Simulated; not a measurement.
**A Ca vacancy in fluorite CaF2, 95 atoms, charge −2**

Aim: the barrier for an atom's jump, from a relaxed start and a climbing-image band; single points by other levels frame it (PBEsol and HSE06).

Method: density functional theory, PAW datasets, plane waves.

## (1) Starting point

95 atoms (64 F, 31 Ca); a = 10.843 Å, b = 10.843 Å, c = 10.843 Å, α = 90.00°, β = 90.00°, γ = 90.00°. All atoms were shaken off their sites by about 0.02 Å along each axis. Defect site 1: (0.500, 0.500, 0.500).

Plan of the steps: (2) PBEsol relaxation at the single k point (¼, ¼, ¼), on 1 × NVIDIA GB300 Max-Q with 8 threads of Arm Neoverse-V2; (3) HSE06 single point at the single k point (¼, ¼, ¼), on 1 × NVIDIA GB300 Max-Q with 8 threads of Arm Neoverse-V2; (4) PBEsol band at the single k point (¼, ¼, ¼), on 1 × NVIDIA GB300 Max-Q with 8 threads of Arm Neoverse-V2; (5) HSE06 single point at the single k point (¼, ¼, ¼), on 1 × NVIDIA GB300 Max-Q with 8 threads of Arm Neoverse-V2.

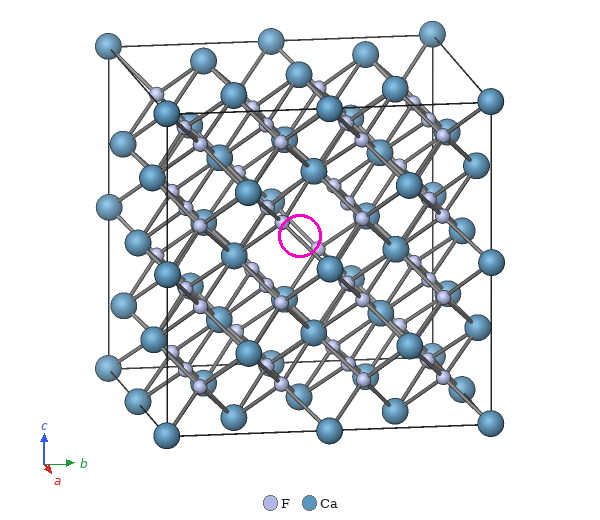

The starting cell, seen slightly off an axis (fluorine light blue, calcium blue). Rings mark the defect. Atoms on faces are repeated.

## (2) PBEsol relaxation in the fixed cell

in.yaml

```yaml
crystal:
  lattice:
    - [10.842676, 0.000000, 0.000000]
    - [0.000000, 10.842676, 0.000000]
    - [0.000000, 0.000000, 10.842676]
  atoms:
    - { symbol: F, position: [0.375670, 0.127637, 0.125919] }
    - { symbol: F, position: [0.373248, 0.128103, 0.624971] }
    - { symbol: F, position: [0.380247, 0.622787, 0.124749] }
    - { symbol: F, position: [0.377230, 0.626724, 0.624843] }
    - { symbol: F, position: [0.875913, 0.123623, 0.124135] }
    - { symbol: F, position: [0.876128, 0.123631, 0.623409] }
    - { symbol: F, position: [0.874933, 0.628485, 0.126413] }
    - { symbol: F, position: [0.874770, 0.624939, 0.626735] }
    - { symbol: F, position: [0.123754, 0.371821, 0.129306] }
    - { symbol: F, position: [0.126843, 0.376753, 0.622703] }
    - { symbol: F, position: [0.121563, 0.875314, 0.128074] }
    - { symbol: F, position: [0.123807, 0.874721, 0.623672] }
    - { symbol: F, position: [0.625140, 0.375032, 0.127791] }
    - { symbol: F, position: [0.624588, 0.377037, 0.619017] }
    - { symbol: F, position: [0.624863, 0.872545, 0.126755] }
    - { symbol: F, position: [0.622142, 0.877205, 0.624518] }
    - { symbol: F, position: [0.126057, 0.125193, 0.375692] }
    - { symbol: F, position: [0.128682, 0.124684, 0.875570] }
    - { symbol: F, position: [0.122605, 0.623967, 0.375837] }
    - { symbol: F, position: [0.125881, 0.625757, 0.875462] }
    - { symbol: F, position: [0.626226, 0.124503, 0.376652] }
    - { symbol: F, position: [0.625411, 0.120556, 0.876646] }
    - { symbol: F, position: [0.622728, 0.624232, 0.374286] }
    - { symbol: F, position: [0.624323, 0.620949, 0.872059] }
    - { symbol: F, position: [0.123533, 0.124383, 0.122684] }
    - { symbol: F, position: [0.124175, 0.127257, 0.626121] }
    - { symbol: F, position: [0.128697, 0.626060, 0.122878] }
    - { symbol: F, position: [0.123532, 0.624132, 0.624660] }
    - { symbol: F, position: [0.623170, 0.124100, 0.124009] }
    - { symbol: F, position: [0.625857, 0.125483, 0.625652] }
    - { symbol: F, position: [0.624374, 0.626641, 0.122900] }
    - { symbol: F, position: [0.622468, 0.625488, 0.622858] }
    - { symbol: F, position: [0.376007, 0.373785, 0.374294] }
    - { symbol: F, position: [0.374640, 0.376385, 0.875171] }
    - { symbol: F, position: [0.375689, 0.874565, 0.376693] }
    - { symbol: F, position: [0.375291, 0.871448, 0.872195] }
    - { symbol: F, position: [0.876441, 0.374464, 0.375202] }
    - { symbol: F, position: [0.874518, 0.374072, 0.873566] }
    - { symbol: F, position: [0.874606, 0.875826, 0.372807] }
    - { symbol: F, position: [0.871941, 0.874648, 0.874318] }
    - { symbol: F, position: [0.374670, 0.372867, 0.122440] }
    - { symbol: F, position: [0.377358, 0.372759, 0.626036] }
    - { symbol: F, position: [0.375403, 0.872052, 0.125957] }
    - { symbol: F, position: [0.372094, 0.877441, 0.625965] }
    - { symbol: F, position: [0.875994, 0.374992, 0.122528] }
    - { symbol: F, position: [0.878039, 0.377081, 0.625259] }
    - { symbol: F, position: [0.875207, 0.875181, 0.124470] }
    - { symbol: F, position: [0.871875, 0.873238, 0.624550] }
    - { symbol: F, position: [0.375315, 0.128263, 0.374086] }
    - { symbol: F, position: [0.375340, 0.123813, 0.878229] }
    - { symbol: F, position: [0.378416, 0.627449, 0.375540] }
    - { symbol: F, position: [0.376851, 0.623575, 0.880184] }
    - { symbol: F, position: [0.874587, 0.125582, 0.372642] }
    - { symbol: F, position: [0.876990, 0.124425, 0.877212] }
    - { symbol: F, position: [0.875951, 0.626204, 0.375145] }
    - { symbol: F, position: [0.874922, 0.623683, 0.871419] }
    - { symbol: F, position: [0.123485, 0.379373, 0.374496] }
    - { symbol: F, position: [0.121997, 0.378084, 0.876396] }
    - { symbol: F, position: [0.124362, 0.876277, 0.374406] }
    - { symbol: F, position: [0.123054, 0.876514, 0.876642] }
    - { symbol: F, position: [0.622490, 0.374254, 0.376013] }
    - { symbol: F, position: [0.625289, 0.373365, 0.874728] }
    - { symbol: F, position: [0.622512, 0.875474, 0.374953] }
    - { symbol: F, position: [0.622283, 0.874915, 0.871449] }
    - { symbol: Ca, position: [0.999133, 0.998957, 0.002310] }
    - { symbol: Ca, position: [0.999367, 0.001271, 0.502350] }
    - { symbol: Ca, position: [0.000146, 0.501107, 0.998748] }
    - { symbol: Ca, position: [0.000984, 0.502439, 0.501286] }
    - { symbol: Ca, position: [0.502040, 0.999629, 0.004280] }
    - { symbol: Ca, position: [0.501829, 0.999999, 0.496813] }
    - { symbol: Ca, position: [0.495617, 0.497848, 0.998981] }
    - { symbol: Ca, position: [0.251678, 0.247163, 0.000037] }
    - { symbol: Ca, position: [0.253513, 0.247345, 0.499392] }
    - { symbol: Ca, position: [0.249921, 0.747553, 0.000984] }
    - { symbol: Ca, position: [0.247932, 0.750665, 0.499159] }
    - { symbol: Ca, position: [0.752912, 0.250283, 0.997742] }
    - { symbol: Ca, position: [0.750642, 0.251896, 0.499339] }
    - { symbol: Ca, position: [0.751725, 0.748308, 0.998412] }
    - { symbol: Ca, position: [0.750702, 0.750687, 0.501076] }
    - { symbol: Ca, position: [0.246878, 0.001885, 0.248374] }
    - { symbol: Ca, position: [0.253332, 0.998479, 0.751667] }
    - { symbol: Ca, position: [0.248706, 0.497423, 0.250463] }
    - { symbol: Ca, position: [0.252753, 0.497071, 0.746755] }
    - { symbol: Ca, position: [0.750127, 0.003631, 0.248064] }
    - { symbol: Ca, position: [0.749307, 0.999739, 0.750695] }
    - { symbol: Ca, position: [0.748987, 0.497446, 0.250527] }
    - { symbol: Ca, position: [0.747236, 0.498223, 0.751918] }
    - { symbol: Ca, position: [0.001694, 0.251569, 0.249018] }
    - { symbol: Ca, position: [0.002031, 0.249647, 0.748374] }
    - { symbol: Ca, position: [0.998522, 0.748968, 0.252798] }
    - { symbol: Ca, position: [0.001647, 0.746716, 0.751829] }
    - { symbol: Ca, position: [0.502242, 0.250548, 0.249562] }
    - { symbol: Ca, position: [0.500042, 0.252129, 0.751434] }
    - { symbol: Ca, position: [0.499720, 0.749517, 0.250001] }
    - { symbol: Ca, position: [0.501892, 0.746428, 0.748939] }
  symmetry: { detect: false }
kpoints:
  mp_grid: { grid: [1, 1, 1], shift: [0.25, 0.25, 0.25] }
hamiltonian:
  xc: pbesol
total_charge: -2
scf:
  occupations: { method: fermi_dirac, width: 0.01 }
relax:
  f_tol: 0.03
  max_steps: 80
  escape_saddle: false
  adjacent_minimum: "off"
output:
  forces: true
  eigenvalues: true
  populations: true
  charged_corrections: { epsilon: 6.8 }
```

Command:

```sh
> dft run in.yaml --threads 8 --pin off --max-ram 118750MiB --runs-dir r --events-out ev --progress --plain --backend cuda --devices 0,
```

What it wrote:

```text
Pseudopotentials: kind: paw
Functional definition: PBEsol
  exchange = pbesol_x
  correlation = pbesol_c
Crystal: 95 atoms, lattice volume = 1274.704 Å³
Basis set: ecut = 420 eV, 24885 PW (Γ), exchange–correlation on 150×150×150 points (8 copies of the dense FFT grid, shifted against one another)
Bands: 475, of which v1, the nominal top of the filled ones, is band 380 counted from 1 (379 counted from 0)
Symmetry: 1 space group operations
k-points: 1
Non-local potential: F, projectors of the file, l = 0: 2, l = 1: 2, l = 2: 1
Non-local potential: Ca, projectors of the file, l = 0: 3, l = 1: 2, l = 2: 2
PAW form: soft (Blöchl's): semilocal exchange-correlation on the pseudo side does not see the compensation charge
PAW frozen core: F, regenerated for the run's functional, and the local potential with it (the file was generated under x = pbe(κ = 0.804, μ = 0.2195149727645171), c = pbe(β = 0.06672455060314922))
PAW frozen core: Ca, regenerated for the run's functional, and the local potential with it (the file was generated under x = pbe(κ = 0.804, μ = 0.2195149727645171), c = pbe(β = 0.06672455060314922))
PAW one-centre angular grid: F, 110 points (default); XC on 64 Gauss nodes
PAW one-centre angular grid: Ca, 110 points (default); XC on 64 Gauss nodes
Initial density: superposition of atomic densities (neutral atoms scaled as one to the charged cell's electrons: chi_scale 0, normalization atom), corrected by the library's trained network
Initial wavefunctions: pseudopotential atomic-orbital guess
Functional: x = pbesol(κ = 0.804, μ = 0.12345679012345678), c = pbesol(β = 0.046)
SCF iter   1: F=—  HF=-107012.622438 eV  |F-HF|=—  |Δ(HF+E_count)|=         —  Δρ=2.04e-2  dr2=3.31e0  ethr=1.77e-3  ⟨swp⟩=7.0  Hψ=2026  notcnv=0  defer=70
preconditioner: auto → Resta (q_TF=auto, 2.503 Å⁻¹)  ε∞=3.4  [insulator: Δε(μ)=5.599 eV  Ē_g=17.814 eV  σ=0.010 eV  W_gap=1.00  n_scr=340 (ndim 8)  ℏωp=27.5 eV  f_vac=0.121  D(μ)=0.00/eV (n_scr^D=0)  ε∞_Penn≈3.4]
SCF iter   2: F=—  HF=-107011.632456 eV  |F-HF|=—  |Δ(HF+E_count)|=   9.90e-1  Δρ=3.93e-3  dr2=1.52e-1  ethr=4.36e-4  ⟨swp⟩=2.0  Hψ=877  notcnv=0  defer=91
SCF iter   3: F=—  HF=-107011.607122 eV  |F-HF|=—  |Δ(HF+E_count)|=   2.53e-2  Δρ=1.65e-3  dr2=4.42e-2  ethr=2.00e-5  ⟨swp⟩=4.0  Hψ=769  notcnv=0  defer=91
SCF iter   4: F=—  HF=-107011.609522 eV  |F-HF|=—  |Δ(HF+E_count)|=   2.40e-3  Δρ=6.36e-4  dr2=8.21e-3  ethr=5.82e-6  ⟨swp⟩=3.0  Hψ=769  notcnv=0  defer=91
SCF iter   5: F=—  HF=-107011.609166 eV  |F-HF|=—  |Δ(HF+E_count)|=   3.57e-4  Δρ=4.31e-4  dr2=1.64e-3  ethr=1.08e-6  ⟨swp⟩=2.0  Hψ=859  notcnv=0  defer=91
SCF iter   6: F=—  HF=-107011.609267 eV  |F-HF|=—  |Δ(HF+E_count)|=   1.02e-4  Δρ=7.02e-5  dr2=8.46e-5  ethr=2.16e-7  ⟨swp⟩=2.0  Hψ=844  notcnv=0  defer=91
SCF iter   7: F=—  HF=-107011.609513 eV  |F-HF|=—  |Δ(HF+E_count)|=   2.46e-4  Δρ=2.74e-5  dr2=6.93e-6  ethr=2.96e-9  ⟨swp⟩=18.0  Hψ=3077  notcnv=0
SCF iter   8: F=-107011.609524 eV  HF=-107011.609524 eV  |F-HF|=4.72e-8  |Δ(HF+E_count)|=   1.05e-5  Δρ=1.55e-5  dr2=1.86e-6  ethr=9.12e-10  ⟨swp⟩=4.0  Hψ=1840  notcnv=0
SCF 1 converged in 8 iterations: F = -107011.609524 eV  dr2 = 1.86e-6
relax step   1: F+E_penalty+E_count = -107011.60952406 eV  Δ(F+E_penalty+E_count) = +0.000e0 eV  max|allowed force component| = 1.583e0 eV/Å  Δτ_max = 0.0000 Å  (8 SCF iters, dr2 threshold 2.25e-5 eV, accepted)
[... 12 lines left out ...]
relax step   2: F+E_penalty+E_count = -107013.88344380 eV  Δ(F+E_penalty+E_count) = -2.274e0 eV  max|allowed force component| = 2.664e-1 eV/Å  Δτ_max = 0.1948 Å  (7 SCF iters, dr2 threshold 1.00e-4 eV, accepted)
[... 8 lines left out ...]
relax step   3: F+E_penalty+E_count = -107014.03927625 eV  Δ(F+E_penalty+E_count) = -1.558e-1 eV  max|allowed force component| = 1.193e-2 eV/Å  Δτ_max = 0.0779 Å  (6 SCF iters, dr2 threshold 4.44e-6 eV, accepted)
[... 7 lines left out ...]
relax step   4: F+E_penalty+E_count = -107014.03927679 eV  Δ(F+E_penalty+E_count) = -5.424e-7 eV  max|allowed force component| = 1.169e-2 eV/Å  Δτ_max = 0.0000 Å  (4 SCF iters, accepted)
SCF converged after 4 iterations
Free energy (F): -107014.039277 eV
Harris-Foulkes:  -107014.039277 eV  (|F-HF|=3.92e-8)
Internal energy: -107014.039277 eV  (E = F + TS)
E sigma→0 (E₀):  -107014.039277 eV
Fermi energy:    7.189446 eV
--- Per-component energies (eV) ---
  E_band       = -5882.180283
  E_kinetic    = 21914.626645
  E_local      = -57519.714787  (includes V_loc(G=0)·N_el)
  E_nonlocal   = 6723.997186
  E_hartree    = 20547.131066
  E_xc         = -9312.737212
  E_vxc        = -11862.817603  (∫ρ·V_xc dr)
  E_paw        = -38343.900905  (= ΣΔE_a)
  E_vpaw       = -6232.665123  (= ΣTr[D̂ρ^β])
  E_aug_tail   = 0.129881  (compensation charges beyond the density's cutoff)
  E_ewald      = -51029.970105
  E_core_change = 6.398953  (= ΣΔE_core)
  E_smearing   = -0.000000  (= −TS)
  E_closure    = 0.000000  (closes the sum)
  E_deformation_potential = -30.147120  (in the stress; not in F)
  Σ components = -107014.039277   (vs F -107014.039277, Δ=0.00e0)
--- Forces (eV/Å), atoms counted from 1 ---
  atom   1  F     -0.00097151    -0.00031822    -0.00212835
  atom   2  F      0.00449036    -0.00662692    -0.00270719
[... 1 atom left out ...]
  atom   4  F      0.00432853    -0.00497443    -0.00488330
[... 9 atoms left out ...]
  atom  14  F     -0.00480381     0.00151787    -0.00205950
[... 8 atoms left out ...]
  atom  23  F     -0.00160807    -0.00432093     0.00393441
[... 8 atoms left out ...]
  atom  32  F     -0.00148623    -0.00391149    -0.00245529
  atom  33  F      0.00279957     0.00366095     0.00479235
[... 8 atoms left out ...]
  atom  42  F      0.00132797     0.00324995    -0.00199922
[... 8 atoms left out ...]
  atom  51  F      0.00344628    -0.00467366     0.00208491
[... 9 atoms left out ...]
  atom  61  F     -0.00272081     0.00342829     0.00268622
[... 14 atoms left out ...]
  atom  76  Ca    -0.01025248     0.00905145    -0.00080659
[... 3 atoms left out ...]
  atom  80  Ca     0.01169229     0.00013688     0.00853142
[... 2 atoms left out ...]
  atom  83  Ca    -0.00622864     0.00187526     0.00672808
  atom  84  Ca    -0.01030847    -0.00051894     0.00964127
  atom  85  Ca    -0.00971338     0.00062019    -0.01083342
[... 2 atoms left out ...]
  atom  88  Ca    -0.00011283     0.01053307     0.01015264
  atom  89  Ca    -0.00072910     0.01022527    -0.00880257
  atom  90  Ca     0.00149653    -0.01058448     0.00920752
  atom  91  Ca    -0.00025355    -0.00954151    -0.01037424
[... 4 atoms left out ...]
  max |Σ_I F_I| component: 5.76e-5 eV/Å
--- Charged-cell corrections in eV (Makov–Payne, q = -2.000 e, ε = 6.800) ---
  F (periodic)     = -107014.039277  (uncorrected; the corrections below are reported, never added to it)
  E_corr1          = +1.108259  (monopole, q²α_M/2εL)
  F Makov-Payne    = -107012.931018  (F + E_corr1; no measured alignment; for a localised charge, not one spread in a band: unchecked)
--- Band table (eV) ---
  k-point 0: bands = [... 368 lower levels ..., "3.1199", "3.1206", "3.1209", "3.1897", "3.1898", "3.2440", "3.2578", "3.2582", "3.4189", "3.4239", "3.4248", "3.5665", "10.8124", "11.3268", "11.3269", "11.4125", "11.5621", "11.5624", "11.5733", "11.5902", "11.5904", "11.6109", "11.6510", "11.6512", ... 83 higher levels ...]
--- Relaxed structure (4 steps of the walk, 4 accepted, 0 SCFs on fresh bases) ---
  F+E_penalty+E_count = -107014.03927679 eV   max|allowed force component| = 1.169e-2 eV/Å
  atoms:
    - { symbol: F, position: [0.37470697531137215, 0.12456157279905099, 0.12477582266998455] }
    - { symbol: F, position: [0.3753038289094589, 0.12183782741072849, 0.6246834110331774] }
[... 1 atom left out ...]
    - { symbol: F, position: [0.3634295506160374, 0.6365180311080839, 0.6365199022266322] }
[... 9 atoms left out ...]
    - { symbol: F, position: [0.6366411648929066, 0.36342241096774963, 0.6363436179258383] }
[... 8 atoms left out ...]
    - { symbol: F, position: [0.63648364741853, 0.6363883279902101, 0.3633302974464798] }
[... 8 atoms left out ...]
    - { symbol: F, position: [0.6363905240006102, 0.6363214077234833, 0.6362747459469721] }
    - { symbol: F, position: [0.3636298301379061, 0.3633940149764317, 0.3633274766653303] }
[... 8 atoms left out ...]
    - { symbol: F, position: [0.363848787661912, 0.3635706502967703, 0.6362399557055513] }
[... 8 atoms left out ...]
    - { symbol: F, position: [0.36353853492196353, 0.6364287871921839, 0.36355672788267845] }
[... 9 atoms left out ...]
    - { symbol: F, position: [0.636534820207624, 0.363410178307473, 0.3634563394772951] }
[... 21 atoms left out ...]
    - { symbol: Ca, position: [0.2544150663006225, 0.4998320156287525, 0.7455693841121793] }
[... 12 atoms left out; the next input holds them all, rounded ...]
--- Löwdin populations: 95 sites ---
  site symbol       q [e]
     0      F      7.7621
     1      F      7.7609
[... 1 atom left out ...]
     3      F      7.7631
[... 9 atoms left out ...]
    13      F      7.7631
[... 8 atoms left out ...]
    22      F      7.7631
[... 8 atoms left out ...]
    31      F      7.7632
    32      F      7.7632
[... 8 atoms left out ...]
    41      F      7.7631
[... 8 atoms left out ...]
    50      F      7.7631
[... 9 atoms left out ...]
    60      F      7.7631
[... 21 atoms left out ...]
    82     Ca      8.2638
[... 12 atoms left out ...]
  spilling = 0.009190 (of n_electrons = 760.000000)
```

It took 6.9 s on 1 × NVIDIA GB300 Max-Q with 8 threads of Arm Neoverse-V2, shared host; peak host memory 2 GiB.

Recorded steps of the relaxation:

| accepted step | energy change (eV) | largest force component (eV/Å) | SCF cycles |
| --- | --- | --- | --- |
| 1 | 0.000 | 1.583 | 8 |
| 2 | -2.274 | 0.266 | 7 |
| 3 | -2.430 | 0.012 | 6 |
| 4 | -2.430 | 0.012 | 4 |

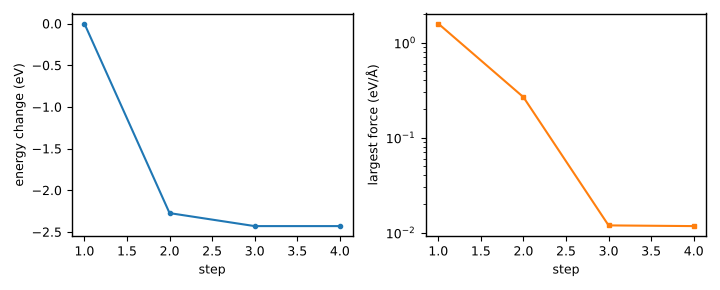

Energy and largest force component along the relaxation.

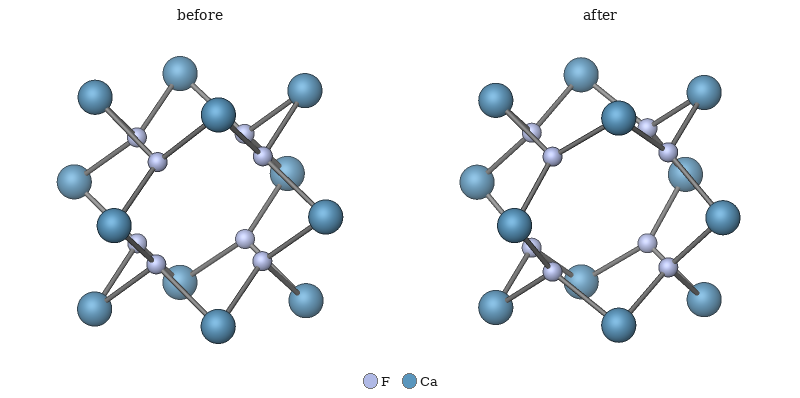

The atoms within about 4 Å of the defect, before and after.

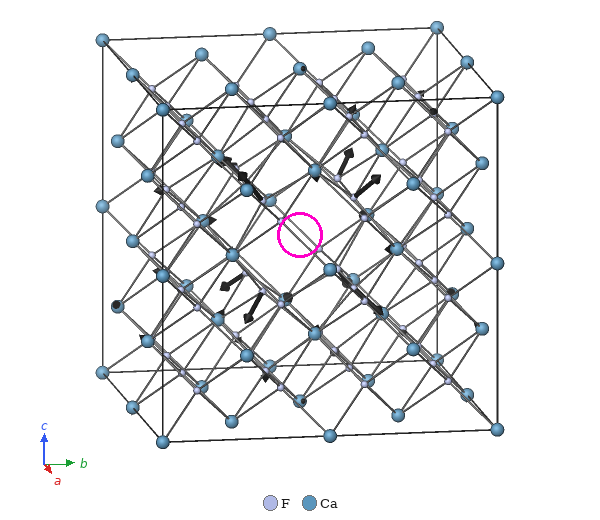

The relaxed cell; black arrows show the larger shifts of the atoms, drawn 6 times longer.

Distances from the vacant site:

| atom | before (Å) | after (Å) | own shift (Å) |
| --- | --- | --- | --- |
| F42 | 2.354 | 2.559 | 0.209 |
| F32 | 2.321 | 2.560 | 0.240 |
| F51 | 2.339 | 2.562 | 0.229 |
| F23 | 2.333 | 2.564 | 0.232 |
| F14 | 2.295 | 2.564 | 0.272 |
| F4 | 2.344 | 2.564 | 0.223 |
| F33 | 2.353 | 2.564 | 0.212 |
| F61 | 2.330 | 2.565 | 0.236 |

Top filled level 3.567 eV, lowest empty level 10.812 eV: 7.25 eV apart at the single k point (¼, ¼, ¼).

(Part 1 of 2 ends here.)
